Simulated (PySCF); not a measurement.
## NMR shielding calculation, with input and output: C₃H₈BP

The run: NMR shielding calculation of C₃H₈BP, SMILES C#CC[BH2-][PH3+]. Method and program: GIAO LDA/pcSseg-2 NMR shielding, non-relativistic, gas phase (PySCF 2.14.0).

The geometry comes from this level: PBE0-D3(BJ)/def2-SVP. Figures and captions count atoms from 1; the log counts them from 0 in places.

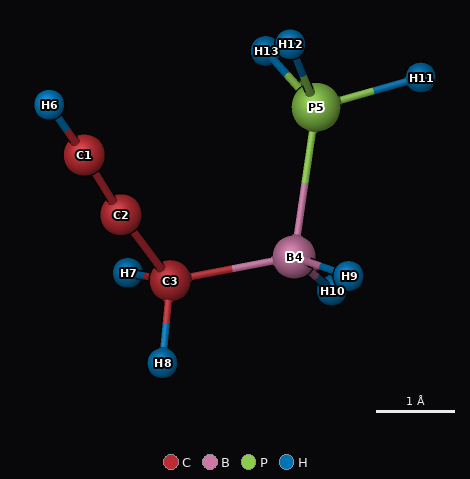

The input geometry (ball-and-stick view, seen at a tilt; atoms are numbered from 1 in the order of the input). Bond lengths as drawn: B–C 1.63 Å, B–H 1.22 Å, B–P 1.95 Å, C–C 1.21 to 1.45 Å, C–H 1.07 to 1.10 Å and H–P 1.41 to 1.42 Å.

Key numbers:

| quantity | value |
| --- | --- |
| outcome | converged |
| total energy | −482.650014 hartree |
| HOMO | −6.11 eV |
| LUMO | −0.97 eV |
| dipole moment | 3.52 D |
| isotropic shielding, C | 79.0 to 176.8 ppm |
| isotropic shielding, B | 132.9 ppm |
| isotropic shielding, P | 425.7 ppm |
| isotropic shielding, H | 25.7 to 29.3 ppm |
| hardware | 1 CPU thread, shared host |
| wall time | 52 s |
| peak memory | 0.94 GiB |

Input file:
```
{"job": {"kind": "nmr", "xc": "LDA", "basis": "pcSseg-2", "pop": false}, "charge": 0, "multiplicity": 1}
C      2.362775     0.434757     0.333940
C      1.476116    -0.392117     0.258875
C      0.350477    -1.304979     0.164410
B     -0.940365    -0.666466    -0.600180
P     -1.294267     1.117107     0.099546
H      3.177224     1.130862     0.403431
H      0.081747    -1.651395     1.177574
H      0.651163    -2.207919    -0.393928
H     -0.765783    -0.404960    -1.783098
H     -1.995967    -1.252458    -0.402928
H     -2.429744     1.750824    -0.456882
H     -0.305070     2.109520    -0.091728
H     -1.560215     1.286387     1.482085
```

The first line tells a small driver script what to run in PySCF; the rest is the geometry in Å.

Run as:
```bash
OMP_NUM_THREADS=1 python <driver script> task.json out
```

Log:
```
coarse grid: 10928 points
cycle   1  E = -482.5144700987  dE =  2.575e-01  |g| = 6.665e-01  |ddm| = 3.070e+00
cycle   2  E = -482.2412188855  dE =  2.733e-01  |g| = 1.105e+00  |ddm| = 3.513e+00
cycle   3  E = -482.6212703246  dE = -3.801e-01  |g| = 3.089e-01  |ddm| = 2.838e+00
cycle   4  E = -482.6400265353  dE = -1.876e-02  |g| = 1.618e-01  |ddm| = 3.531e-01
cycle   5  E = -482.6463822677  dE = -6.356e-03  |g| = 3.246e-02  |ddm| = 1.646e-01
cycle   6  E = -482.6466219367  dE = -2.397e-04  |g| = 1.233e-02  |ddm| = 4.410e-02
cycle   7  E = -482.6466585855  dE = -3.665e-05  |g| = 2.097e-03  |ddm| = 1.920e-02
cycle   8  E = -482.6466597919  dE = -1.206e-06  |g| = 4.118e-04  |ddm| = 3.229e-03
final grid: 99736 points
cycle   9  E = -482.6500108627  dE = -7.500e-05  |g| = 3.484e-03  |ddm| = 6.604e-02
cycle  10  E = -482.6500056531  dE =  5.210e-06  |g| = 5.662e-03  |ddm| = 7.827e-03
cycle  11  E = -482.6500129539  dE = -7.301e-06  |g| = 1.775e-03  |ddm| = 5.274e-03
cycle  12  E = -482.6500136529  dE = -6.990e-07  |g| = 6.801e-04  |ddm| = 1.844e-03
cycle  13  E = -482.6500137675  dE = -1.146e-07  |g| = 9.638e-05  |ddm| = 5.650e-04
cycle  14  E = -482.6500137703  dE = -2.874e-09  |g| = 2.272e-05  |ddm| = 1.666e-04
cycle  15  E = -482.6500137705  dE = -1.369e-10  |g| = 7.176e-06  |ddm| = 3.312e-05
```

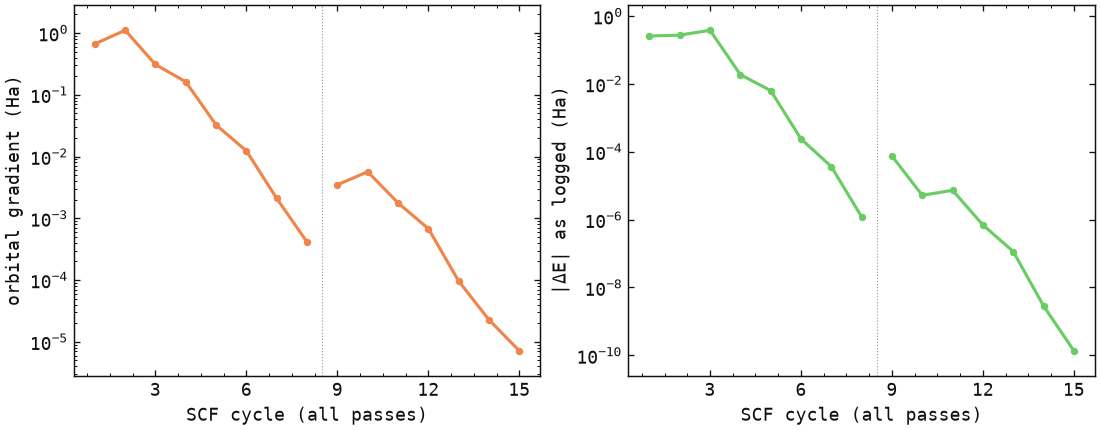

Convergence of the self-consistent field: orbital gradient and size of the energy change against the SCF cycle. The dotted line marks the change from a coarse to the final integration grid. The first 8 cycles use a coarse grid, the final grid takes over at cycle 9, and the field converges after 15 cycles in all.

```
converged SCF energy = -482.6500137705

GIAO shielding tensors (ppm)
atom      isotropic    diamagn.    paramagn.     s11        s22        s33       span
  0 C      105.974     262.642    -156.668     32.260     41.619    244.044    211.784
  1 C       78.968     253.633    -174.665    -29.879    -19.528    286.312    316.190
  2 C      176.825     244.496     -67.671    166.652    168.122    195.703     29.051
  3 B      132.927     185.482     -52.555    119.646    130.616    148.517     28.871
  4 P      425.743     967.870    -542.127    391.151    398.372    487.706     96.554
  5 H       29.330      33.491      -4.161     24.067     24.793     39.130     15.063
  6 H       29.208      29.074       0.134     24.205     27.775     35.644     11.438
  7 H       28.823      27.955       0.868     23.629     27.160     35.678     12.049
  8 H       28.826      27.825       1.001     25.024     28.350     33.105      8.081
  9 H       28.807      28.209       0.597     25.161     28.295     32.964      7.803
 10 H       26.582      27.805      -1.223     23.022     23.475     33.250     10.228
 11 H       25.729      29.083      -3.354     21.628     24.436     31.122      9.494
 12 H       26.641      28.359      -1.718     22.762     23.655     33.507     10.745
```

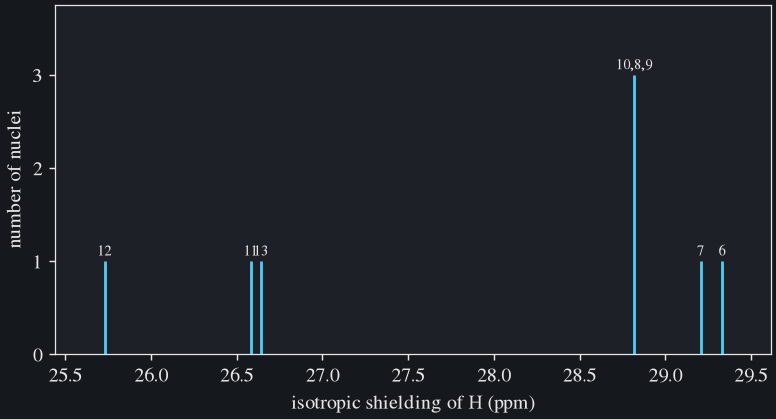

Isotropic shieldings of the hydrogen nuclei in this fixed geometry, labelled by atom number; shielding grows to the right, so chemical shift grows to the left. The least shielded is H12 (25.7 ppm), the most shielded H6 (29.3 ppm).

Hardware: one thread of Arm Neoverse V1. The machine was shared with other jobs.
